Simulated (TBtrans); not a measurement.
# Electron transmission: Sb chain with CO on top of one atom

The transmission of a Sb chain with CO on top of one atom, at zero bias (PBE in SIESTA and TBtrans, SZP basis). The grey steps count the channels that the perfect lead has open at each energy, the most that could pass. The atoms stand where they were built, without relaxation. Spin–orbit coupling is left out. Both spins are treated alike.

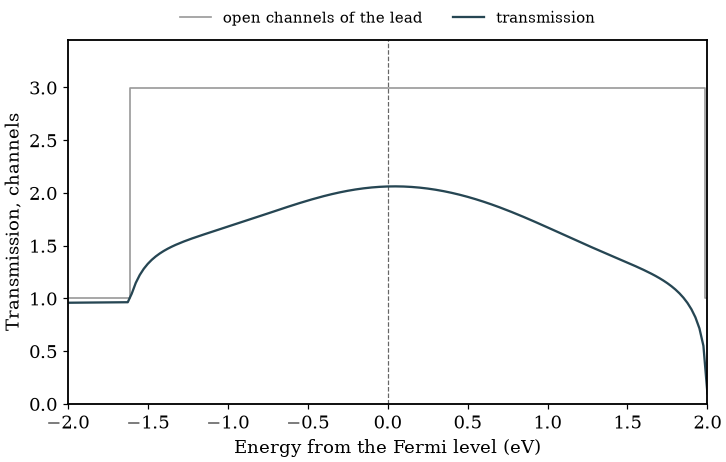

At the Fermi level the lead offers three channels for each spin, of which 2.06 get through. That makes a conductance of 2.06 G₀ (G₀ = 2e²/h). From −2.0 to −1.6 eV over 95 % of what the lead offers passes. The leads are straight, evenly spaced chains, which a free chain of such atoms needn't be.

Unless a measurement is named, the values are calculated.

Measured cost: 1.6 s on 2 MPI ranks of Arm Neoverse V1, shared host (TBtrans, transmission, PBE, Sb11CO, 13 atoms, k-mesh 1×1×2, basis SZP, transverse mesh 1×1). The earlier runs whose files it reads are not counted.
